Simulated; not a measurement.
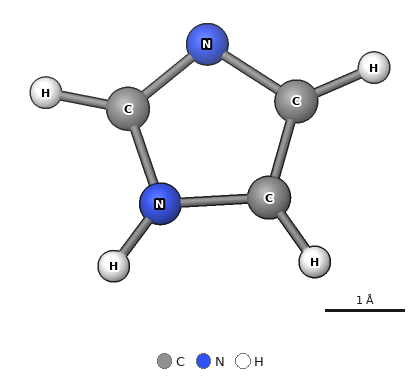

*The input geometry (ball-and-stick view, seen at a tilt).*

Bond lengths as drawn: C–C 1.35 Å, C–H 1.08 Å, C–N 1.32 to 1.41 Å and H–N 1.02 Å.

**C₃H₄N₂: frequency calculation**

The run: frequency calculation of C₃H₄N₂, SMILES c1c[nH]cn1. Method and program: HF/STO-3G, RHF.

The geometry was optimised with HF/STO-3G.

## What the program printed
```
Functional definition: HF
  name "HF"
  exchange = exact_x
  correlation = 0
450 factors; integrals over basis functions are off by at most 1.3e-5 eV
mean field evaluation 1: about -6038.2306 eV, gradient 2.5e1 eV
mean field evaluation 2: about -6038.3976 eV, gradient 2.5e1 eV
mean field evaluation 4: about -6040.5719 eV, gradient 2.2e0 eV
mean field evaluation 8: about -6040.6024 eV, gradient 5.7e-5 eV
mean field -6040.60094830 eV, -221.9879903837 hartree, gradient 4.6e-5 eV, S^2 0.000000; 0 other end points of the search recorded, 0 dependent functions left out
the calculation of the forces begins
reference -6040.60094830 eV, -221.9879903837 hartree; 18, 18 occupied and 11, 11 virtual orbitals, 450 factors
these checks for a lower state are left out or cut short: stability, starts, cluster_reference, orbital_swaps, neighbouring_geometries, increment
450 factors; integrals over basis functions are off by at most 1.3e-5 eV
mean field evaluation 16: about -6040.6008 eV, gradient 2.5e-4 eV
mean field -6040.60080083 eV, -221.9879849642 hartree, gradient 8.9e-7 eV, S^2 0.000000; 0 other end points of the search recorded, 0 dependent functions left out
[... from here on the field's lines of each further geometry are left out, up to the last ...]
the calculation of the forces begins
reference -6040.60086785 eV, -221.9879874273 hartree; 18, 18 occupied and 11, 11 virtual orbitals, 450 factors
these checks for a lower state are left out or cut short: stability, starts, cluster_reference, orbital_swaps, neighbouring_geometries, increment
450 factors; integrals over basis functions are off by at most 1.3e-5 eV
mean field evaluation 384: about -6040.4419 eV, gradient 2.0e-4 eV
mean field -6040.60086779 eV, -221.9879874250 hartree, gradient 8.8e-7 eV, S^2 0.000000; 0 other end points of the search recorded, 0 dependent functions left out
the calculation of the forces begins
reference -6040.60086779 eV, -221.9879874250 hartree; 18, 18 occupied and 11, 11 virtual orbitals, 450 factors
Total energy: -6040.60094830 eV, -221.9879903837 hartree
Atom 0 at     0.014238     1.139947    -0.479409 Å, force    -0.000299    -0.000036    -0.000537 eV/Å
Atom 1 at     0.710030     0.009895    -0.711722 Å, force     0.000442     0.001242    -0.000026 eV/Å
Atom 2 at     0.207556    -0.936577     0.175396 Å, force    -0.001127    -0.000274     0.000868 eV/Å
Atom 3 at    -0.783837    -0.304444     0.905442 Å, force    -0.000445    -0.000276     0.000331 eV/Å
Atom 4 at    -0.937117     0.952076     0.545340 Å, force     0.001145    -0.000193    -0.000192 eV/Å
Atom 5 at     0.118766     2.093934    -0.972868 Å, force    -0.000042    -0.000036    -0.000182 eV/Å
Atom 6 at     1.502392    -0.224656    -1.405686 Å, force     0.000004    -0.000075     0.000068 eV/Å
Atom 7 at     0.511043    -1.906846     0.268948 Å, force     0.000268    -0.000150    -0.000296 eV/Å
Atom 8 at    -1.343050    -0.823330     1.674548 Å, force     0.000052    -0.000202    -0.000033 eV/Å
Dipole moment:     0.360511    -0.633645    -0.100669 e Å
Vibrations: 485.64 700.28 731.81 918.40 975.13 1013.48 1043.62 1071.24 1208.54 1233.69 1274.26 1307.81 1437.18 1587.59 1690.60 1773.82 1842.54 3751.45 3756.80 3793.25 4132.62 cm⁻¹, zero-point energy 2.214961 eV
```

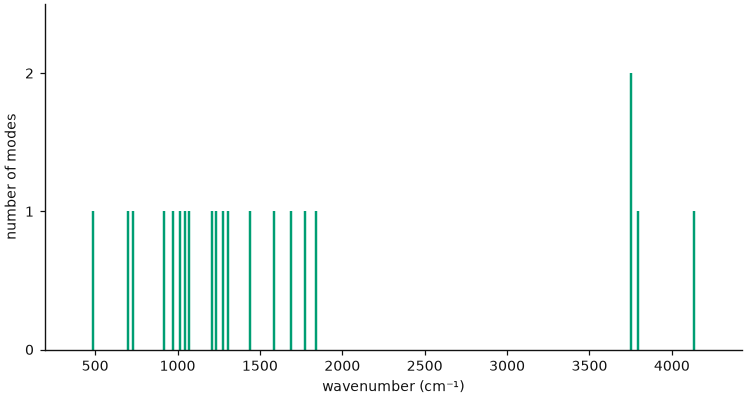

*Harmonic vibrational wavenumbers from the force constants; neighbouring modes closer than 17 cm⁻¹ are counted in one stick.*

21 modes from 486 to 4133 cm⁻¹, none imaginary.

This output came from the following input.

## Input file
```yaml
crystal:
  periodic: [false, false, false]
  atoms:
    - symbol: C
      position_ang: [0.014238, 1.139947, -0.479409]
    - symbol: C
      position_ang: [0.710030, 0.009895, -0.711722]
    - symbol: N
      position_ang: [0.207556, -0.936577, 0.175396]
    - symbol: C
      position_ang: [-0.783837, -0.304444, 0.905442]
    - symbol: "N"
      position_ang: [-0.937117, 0.952076, 0.545340]
    - symbol: H
      position_ang: [0.118766, 2.093934, -0.972868]
    - symbol: H
      position_ang: [1.502392, -0.224656, -1.405686]
    - symbol: H
      position_ang: [0.511043, -1.906846, 0.268948]
    - symbol: H
      position_ang: [-1.343050, -0.823330, 1.674548]
basis:
  gaussian:
    orbitals: STO-3G
hamiltonian:
  xc: hf
phonons:
  temperatures: {t_min: 298.15, t_max: 298.15, t_step: 1}
```

Launched with:
```bash
dft run in.yaml --threads 1 --pin off --max-ram 3480MiB --events-out events.jsonl --progress --plain --runs-dir runs
```

## Results in brief

- outcome: converged
- total energy: −221.987990 hartree
- basis functions: 29
- largest force: 0.001 eV/Å
- zero-point energy: 0.081398 hartree
- dipole moment: 3.53 D
- wavenumbers, lowest and highest: 486 and 4133 cm⁻¹
- hardware: 1 thread of Arm Neoverse V1, 24 GiB of memory available, shared host
- wall time: 26 s
- peak memory: 0.082 GiB
